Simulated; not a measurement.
# Hybrid functionals on glassy 76SiO2-24MgO (mol %) (94 atoms), part 4 of 4

Wanted: a ladder of functionals for glassy 76SiO2-24MgO (mol %) (94 atoms) at one geometry.

Kohn-Sham DFT, PBE, PAW (set soft_2), plane waves.

The cell: 26 Si, 8 Mg and 60 O. The quench rate of 50 K/ps far exceeds what a furnace or splat quench reaches. The network of bonds at the start is that of the classical potential that made the cell. The Brillouin zone is sampled at Γ only, in a cell whose shortest periodic width is 11 Å.

So far. Step 8 (Functional B3LYP): Forces differ from the reference by 146 meV/Å r.m.s., 12 % of their size; the pressure by -3.3 GPa and the gap by +2.0 eV. It took 2.1 min and 17 cycles; the reference's time can't be set against it, since the two runs asked for unlike analyses. Step 9 (Changed: scf.lower_state_search = "standard" and …): Forces differ from the reference by 0.018 meV/Å r.m.s., 0.0015 % of their size.

## 12. Distances and neighbours

Bonds and neighbours are counted at the geometry of the runs.

Density 2.49 g/cm³, 13.37 Å³ an atom.

g(r), total and by pair (bins of 0.2 Å):

```
r (Å)  total   O-O  O-Si  O-Mg  Si-Si  Si-Mg  Mg-Mg
 1.50   1.67  0.00  4.71  0.00   0.00   0.00   0.00
 1.70   2.83  0.00  7.99  0.00   0.00   0.00   0.00
 1.90   0.31  0.00  0.00  2.81   0.00   0.00   0.00
 2.10   0.42  0.00  0.00  3.87   0.00   0.00   0.00
 2.30   0.07  0.00  0.00  0.60   0.00   0.00   0.00
 2.50   1.00  2.45  0.00  0.00   0.00   0.00   0.00
 2.70   1.42  3.37  0.00  0.29   0.00   0.34   0.00
 2.90   0.65  1.13  0.07  0.26   1.22   0.56   1.76
 3.10   0.89  0.57  0.27  0.55   4.29   2.97   4.86
 3.30   0.79  0.56  0.65  1.14   1.26   2.19   1.50
 3.50   0.83  0.84  0.89  0.69   0.00   1.77   2.59
 3.70   1.14  0.90  1.75  1.14   0.21   0.35   0.00
 3.90   1.21  0.71  1.88  1.52   0.49   1.25   0.00
 4.10   1.20  0.73  1.86  1.35   0.79   0.57   0.90
 4.30   1.16  0.82  1.42  1.57   1.28   0.92   0.83
 4.50   1.06  1.00  0.87  1.44   1.69   1.19   0.74
 4.70   1.03  1.23  0.79  1.09   0.94   1.08   1.46
 4.90   1.05  1.33  0.61  1.18   1.36   1.11   0.67
 5.10   1.01  1.27  0.76  0.56   1.32   1.20   1.20
 5.30   0.98  1.12  0.93  0.74   1.10   0.67   0.55
```

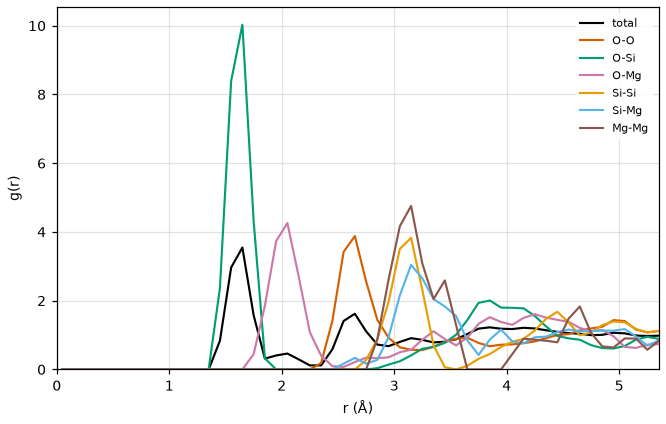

Pair distribution functions, lightly smoothed.

Bonds by pair of elements; cutoffs follow the first minimum of g(r), held within bounds set by covalent radii, and pairs that aren't listed don't count as bonded:

```
pair A-B  cutoff (Å)  bonds  mean length (Å)  spread (Å)  shortest (Å)  B about A  A about B
    O-Si        2.08    104             1.62       0.047          1.52       1.73          4
    O-Mg        2.52     29             2.05       0.113          1.86      0.483       3.62
```

How many atoms have how many bonded neighbours:

```
element  mean   2   3   4
     Mg  3.62   0   3   5
      O  2.22  47  13   0
     Si     4   0   0  26
```

Oxygen atoms by the number of network formers (Si, P, Ge, B, Al, As, Ga) bound to them:

```
network formers bound to O  O atoms  per cent
                         0        0         0
                         1       16      26.7
                         2       44      73.3
```

Network units: each former by its oxygen neighbours and how many of them bridge to another former:

```
former  O neighbours  bridging O  atoms
    Si             4           1      1
    Si             4           3     13
    Si             4           4     12
```

Rings of the network by King's shortest-path rule, up to 12 atoms, one path for each pair of neighbours; H, halogens, alkali and alkaline-earth atoms are left out, and the last column divides by all other atoms, bonded or not:

```
ring size (atoms)  rings  per network atom
                8      4             0.047
               10      4             0.047
               12      8             0.093
```

First main peaks of g(r), for some of the pairs, lie near 2.6 Å (O-O), 1.6 Å (O-Si), 2.0 Å (O-Mg), 3.1 Å (Si-Si), 3.1 Å (Si-Mg) and 3.1 Å (Mg-Mg). With the cutoffs above, 62 % of Mg atoms have 4, 78 % of O atoms have 2 and all Si atoms have 4 bonded neighbours. 73 % of the oxygens bridge two formers (Si) and 27 % are non-bridging. The commonest Si unit has 4 oxygens, 3 of them shared with other formers (13 of 26 atoms). Rings of 12 atoms are the most common (50 % of those counted); sizes run from 8 to 12, where the search stops.

The surroundings of O82, which has 3 bonded neighbours where the commonest count for O is 2, nearest first, numbered as they follow in the input and with coordinates relative to it.

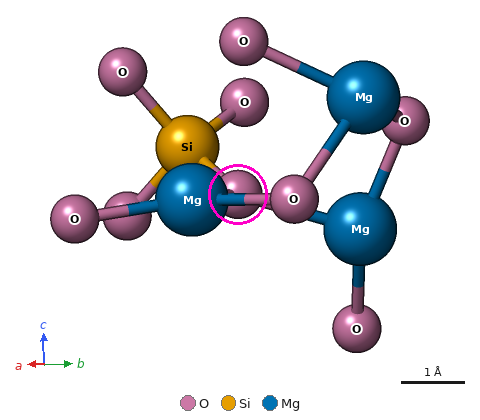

The atoms of the table, within 3.4 Å (arrows a, b, c point along x, y, z); some may hide others; the central atom is ringed.

```
atom      x      y      z  distance (Å)  bonds  Löwdin charge (e)     Fx     Fy  Fz (eV/Å)
 O82   0.00   0.00   0.00          0.00      3              -1.07   1.81   3.36      -1.32
Si16  -0.64  -1.19   0.76          1.55      4               1.74  -1.29  -3.39       1.66
Mg30   1.96   0.13  -0.06          1.96      3               1.64   1.15  -0.01       0.66
Mg27  -1.15   1.59  -0.59          2.05      4               1.61  -1.23   0.37      -0.19
 O59  -0.80  -2.35  -0.33          2.50      2              -0.81  -0.55  -0.01      -0.11
 O81  -2.03  -0.84   1.44          2.63      2              -0.83  -1.99   0.79       0.14
 O51   0.16  -1.92   1.97          2.76      2              -0.81   1.53   0.32      -0.04
 O39  -1.06   2.46   1.12          2.90      3              -1.07   1.17  -0.20       0.11
Mg29   0.91   2.69   1.52          3.22      4               1.63   0.79   0.43      -0.08
 O35   2.43   2.17  -0.06          3.26      3              -1.05  -1.40  -0.95       0.25
 O93  -2.28   0.95  -2.18          3.29      3              -1.08   0.63   0.08       0.52
 O94   2.00   1.12   2.45          3.36      2              -1.00  -1.83   1.45      -2.43
 O64   3.13  -1.37  -0.32          3.43      2              -1.03  -0.80   1.13      -0.42
```

The column of bonds counts only the pairs O-Si within 2.08 Å, O-Mg within 2.52 Å; other neighbours, such as metal atoms beside each other in a compound, aren't counted, and periodic images can show an atom twice.

## 13. Outcome

| Property | Result |
| --- | --- |
| free energy per atom | -702.7815 eV/atom |
| pressure | 3.423 GPa |
| r.m.s. force component | 1.265 eV/Å |
| gap (highest filled to lowest empty level) | 2.259 eV |
| wall time of the 8 DFT runs | 7.3 min |

In words: In order of size, the gap is 2.12 eV (LDA), 2.20 eV (PBEsol), 2.26 eV (PBE), 2.80 eV (r2SCAN), 3.87 eV (HSE06), 4.22 eV (B3LYP) and 4.63 eV (PBE0). Among the changes of functional, dispersion, potentials or spin set against this reference, functional PBE0 moves the forces most, by 165 meV/Å r.m.s. (13 %). The gap changes by +1.61 eV with HSE06.

Between filled and empty levels lie 2.26 eV (at Γ alone); a semilocal functional tends to put such gaps too low. In a disordered cell it changes from sample to sample, and tail or defect levels can set it. With the cutoffs above, 62 % of Mg atoms have 4, 78 % of O atoms have 2 and all Si atoms have 4 bonded neighbours. 73 % of the oxygens bridge two formers (Si) and 27 % are non-bridging.

What to keep in mind: The force components of 1.3 eV/Å r.m.s. hold both thermal displacement and the mismatch between the potential that made the cell and DFT. The stress is far from hydrostatic: its diagonal is 0.1, 2.9, 7.2 GPa, compression counted positive. The pressure of 3.4 GPa is that of one thermal frame, in which the classical model's bond lengths enter as well as the volume, without the kinetic term.

Wall times in the study that this comes from, which may hold more runs than are used here (SCF and DOS, Mg4Si13O30, 94 atoms, k-mesh 1×1×1), all on 4 threads of Intel Xeon 6975P-C (Granite Rapids), shared host:

| level | cutoff | runs | wall time |
| --- | --- | --- | --- |
| PBE | 420 eV | 2 | 7.2 to 9.6 s each |
| HSE06 | 420 eV | 1 | 2.1 min |
| r2SCAN | 500 eV | 1 | 19 s |
| LDA | 420 eV | 1 | 7.8 s |
| PBE0 | 420 eV | 1 | 2.2 min |
| PBEsol | 420 eV | 1 | 8.9 s |
| B3LYP | 420 eV | 1 | 2.1 min |

[Logs are printed without paths, hosts, clocks, repeated set-up lines and the standing remarks that a program may print on its own settings, such as how far it seeks lower states.]

[Hosts, paths, dates, database ids (printed as entryN), source tags and the programs' standing remarks are cut or masked in the printed files.]
